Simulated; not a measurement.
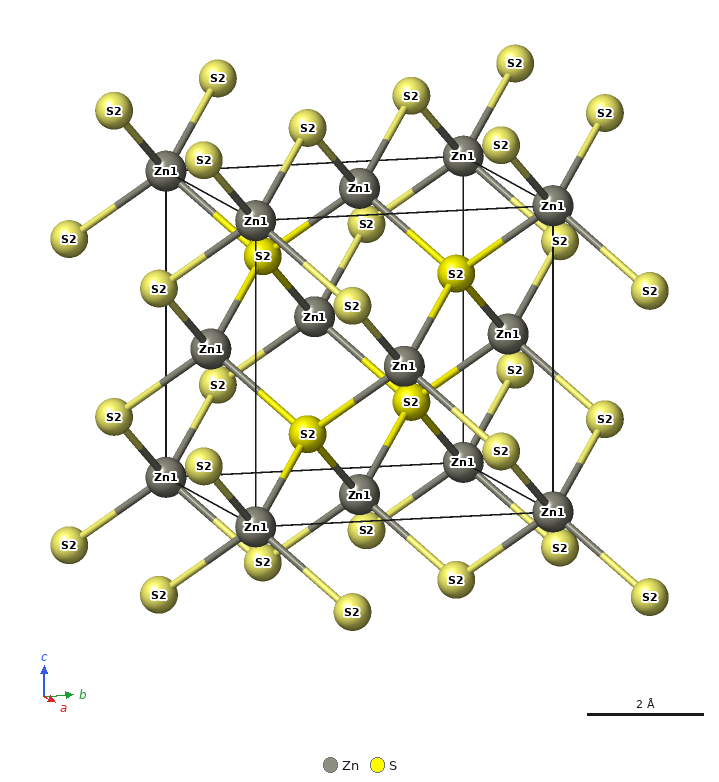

*The structure as given in the input (ball-and-stick view of the cell 4 times as large as that of the calculation, set on its symmetry axes, seen slightly off an axis; neighbours outside the cell are drawn fainter; atoms are numbered from 1 in the order of the input).*

Near neighbours in the crystal (not all of them lie inside the picture): Zn has 4 S at 2.33 Å; S has 4 Zn at 2.33 Å.

**Single-point calculation, with input and output: ZnS**

- system: ZnS (F-43m, 2 atoms in the cell)
- method: DFT, r2SCAN, plane waves, PAW, no spin polarisation

The structure was built on a prototype by a generator. The geometry comes from this level: r2SCAN. It belongs to a series of runs on one base structure; here: scf.occupations = fixed. Figures and captions count atoms from 1; the log counts them from 0 in places.

The input:
```yaml
crystal:
  lattice:
    - [0.0, 2.6940858343, 2.6940858343]
    - [2.6940858343, 0.0, 2.6940858343]
    - [2.6940858343, 2.6940858343, 0.0]
  atoms:
    - { symbol: Zn, position: [0.0, 0.0, 0.0] }
    - { symbol: S, position: [0.25, 0.25, 0.25] }
kpoints:
  mp_grid: { grid: [6, 6, 6] }
hamiltonian:
  xc: r2scan
scf:
  occupations: { method: fixed }
  n_extra_bands: 4
output:
  forces: true
  stress: true
  eigenvalues: true
```

Run on 4 threads of an Arm (aarch64) CPU, shared host.

Run as:
```bash
dft run input.yaml --threads 4 --pin off --max-ram 3686MiB --backend cpu --events-out ev --progress --plain --runs-dir out
```

Log:
```
scf.n_extra_bands = 4 over 9 filled bands (N_el = 18.0): the run solves 13 bands
Engine: dft, aarch64-unknown-linux-gnu
Pseudopotentials: kind: paw
Pseudopotential: Zn, paw, valence charge 12, recommended cutoff 500 eV (meta_gga), Zn.paw
Pseudopotential: S, paw, valence charge 6, recommended cutoff 500 eV (meta_gga), S.paw
Functional definition: r2SCAN
  parameter k0 = 0.174
  parameter k1 = 0.065
  parameter a1 = 4.9479
  exchange = r2scan_x(k0 = k0, k1 = k1, a1 = a1)
  correlation = r2scan_c
Crystal: 2 atoms, lattice volume = 39.108 Å³
Basis set: ecut = 500 eV, 965 PW (Γ), exchange–correlation on 120×120×120 points (64 copies of the dense FFT grid, shifted against one another)
Bands: 13, of which v1, the nominal top of the filled ones, is band 9 counted from 1 (8 counted from 0)
Symmetry: 24 space group operations
Space group: F-43m (ITA 216), of the structure as read, at distance tolerance 3.4e-5 Å
k-points: 16 of 216 (time reversal used)
Non-local potential: Zn, projectors of the file, l = 0: 2, l = 1: 2, l = 2: 3, l = 3: 1
Non-local potential: S, projectors of the file, l = 0: 2, l = 1: 2, l = 2: 2
PAW form: soft (Blöchl's): semilocal exchange-correlation on the pseudo side does not see the compensation charge
PAW frozen core: Zn, regenerated for the run's functional (the file was generated under x = pbe(κ = 0.804, μ = 0.2195149727645171), c = pbe(β = 0.06672455060314922))
PAW frozen core: S, regenerated for the run's functional (the file was generated under x = pbe(κ = 0.804, μ = 0.2195149727645171), c = pbe(β = 0.06672455060314922))
PAW one-centre angular grid: Zn, 590 points (default); XC on 261 of its mesh's 2673 points in the sphere
PAW one-centre angular grid: S, 302 points (default); XC on 160 Gauss nodes
Initial density: superposition of atomic densities (neutral atoms: chi_scale 0, normalization atom), corrected by the library's trained network
Initial wavefunctions: pseudopotential atomic-orbital guess
Functional: x = r2scan, c = r2scan; τ floored in thin density (d = 2e-4 eV/Å³)
SCF iter   1: F=—  HF=-4233.449953 eV  |F-HF|=—  |Δ(HF+E_count)|=         —  Δρ=1.56e-2  dr2=4.69e-2  dr2_τ=6.70e-3  ethr=1.77e-3  ⟨swp⟩=4.8  Hψ=1130  notcnv=0  defer=24
preconditioner: auto → none  [insulator: Δε(μ)=2.688 eV  Ē_g=13.091 eV  n_scr=14 (ndim 8)  ℏωp=25.2 eV  f_vac=0.026  ε∞_Penn≈4.7]
SCF iter   2: F=—  HF=-4233.452824 eV  |F-HF|=—  |Δ(HF+E_count)|=   2.87e-3  Δρ=4.65e-3  dr2=8.41e-3  dr2_τ=3.48e-4  ethr=2.61e-4  ⟨swp⟩=2.5  Hψ=512  notcnv=0  defer=29
SCF iter   3: F=—  HF=-4233.447619 eV  |F-HF|=—  |Δ(HF+E_count)|=   5.20e-3  Δρ=2.93e-3  dr2=1.38e-3  dr2_τ=8.48e-6  ethr=4.67e-5  ⟨swp⟩=2.4  Hψ=385  notcnv=0  defer=28
SCF iter   4: F=—  HF=-4233.447942 eV  |F-HF|=—  |Δ(HF+E_count)|=   3.23e-4  Δρ=2.47e-4  dr2=3.82e-5  dr2_τ=1.92e-6  ethr=7.68e-6  ⟨swp⟩=3.0  Hψ=516  notcnv=0  defer=28
SCF iter   5: F=—  HF=-4233.447931 eV  |F-HF|=—  |Δ(HF+E_count)|=   1.13e-5  Δρ=1.24e-4  dr2=5.44e-6  dr2_τ=6.41e-8  ethr=2.12e-7  ⟨swp⟩=2.1  Hψ=250  notcnv=0  defer=2
SCF iter   6: F=-4233.447930 eV  HF=-4233.447930 eV  |F-HF|=8.60e-9  |Δ(HF+E_count)|=   5.81e-7  Δρ=7.62e-6  dr2=1.31e-8  dr2_τ=1.71e-9  ethr=5.56e-10  ⟨swp⟩=5.8  Hψ=1267  notcnv=0
SCF 1 converged in 6 iterations: F = -4233.447930 eV  dr2 = 1.31e-8
  greatest PAW one-centre occupation: 0.983 electrons in one spin orbital (limit 2), on the Zn atom at site 0 (counted from 0), in its partial waves of l = 2
```

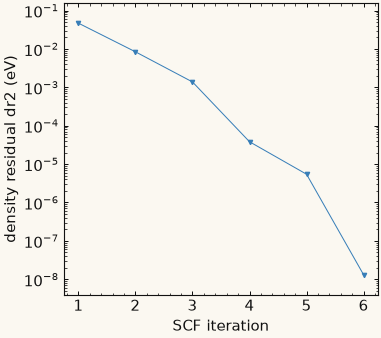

*Convergence of the self-consistent field: density residual dr2 against the SCF iteration.*

The residual falls at every step.

```
SCF converged after 6 iterations
Free energy (F): -4233.447930 eV
Harris-Foulkes:  -4233.447930 eV  (|F-HF|=8.60e-9)
Internal energy: -4233.447930 eV  (E = F + TS)
E sigma→0 (E₀):  -4233.447930 eV
Fermi energy:    5.626209 eV
--- Per-component energies (eV) ---
  E_band       = -1.002191
  E_kinetic    = 237.591901
  E_local      = -2040.856337  (includes V_loc(G=0)·N_el)
  E_nonlocal   = 646.589575
  E_hartree    = 856.286629
  E_xc         = -215.812594
  E_vxc        = -148.262606  (∫ρ·V_xc dr)
  E_paw        = -2459.893416  (= ΣΔE_a)
  E_vpaw       = -415.973130  (= ΣTr[D̂ρ^β])
  E_aug_tail   = -0.000074  (compensation charges beyond the density's cutoff)
  E_vtau       = 7.336008  (kinetic-family band-sum trace: ∫τ·v_τ [+ j·A + Jᵃ·Aᵃ] dr)
  E_ewald      = -1257.061230
  E_core_change = -0.292385  (= ΣΔE_core)
  E_smearing   = -0.000000  (= −TS)
  E_closure    = 0.000000  (closes the sum)
  Σ components = -4233.447930   (vs F -4233.447930, Δ=0.00e0)
--- Forces (eV/Å), atoms counted from 1 ---
  atom   1  Zn     0.00000000    -0.00000000     0.00000000
  atom   2  S     -0.00000000     0.00000000     0.00000000
  max |Σ_I F_I| component: 5.55e-17 eV/Å
--- Stress (GPa, compression-positive) ---
        0.059199      -0.000000       0.000000
        0.000000       0.059199       0.000000
       -0.000000       0.000000       0.059199
  P = ⅓ Tr σ = 0.0592 GPa (0.592 kbar)
--- Band table (eV; the first three rows and the last of 16) ---
  k-point 0: bands = ["-8.1144", "-0.9079", "-0.9079", "-0.9079", "-0.3584", "-0.3584", "5.6262", "5.6262", "5.6262", "8.3309", "12.4894", "12.4894", "12.4894"]
  k-point 1: bands = ["-7.9036", "-0.8975", "-0.8701", "-0.8701", "-0.3602", "-0.3602", "3.9490", "5.3713", "5.3713", "9.4111", "12.4822", "12.9057", "12.9057"]
  k-point 2: bands = ["-7.4261", "-0.8059", "-0.8059", "-0.7285", "-0.3462", "-0.3462", "1.6490", "4.9254", "4.9254", "9.5936", "13.1266", "13.1266", "14.0298"]
  k-point 15: bands = ["-6.8197", "-0.8013", "-0.5870", "-0.4913", "-0.3349", "0.0050", "0.9530", "2.9000", "2.9230", "10.8030", "11.4613", "15.2121", "15.2494"]
```

Summary:

- outcome: converged
- space group (tolerance 0.01 Å): F-43m (216)
- electrons treated: 18
- free energy: −4233.4479 eV
- Fermi energy: 5.626 eV
- gap on the k-point mesh: 2.70 eV
- pressure: 0.06 GPa
- largest force (length of the vector): under 0.001 eV/Å
- wall time: 0.76 s (CPU time 2.4 s)
- peak memory: 0.41 GiB

Settings chosen away from the usual ones: scf.occupations = fixed.
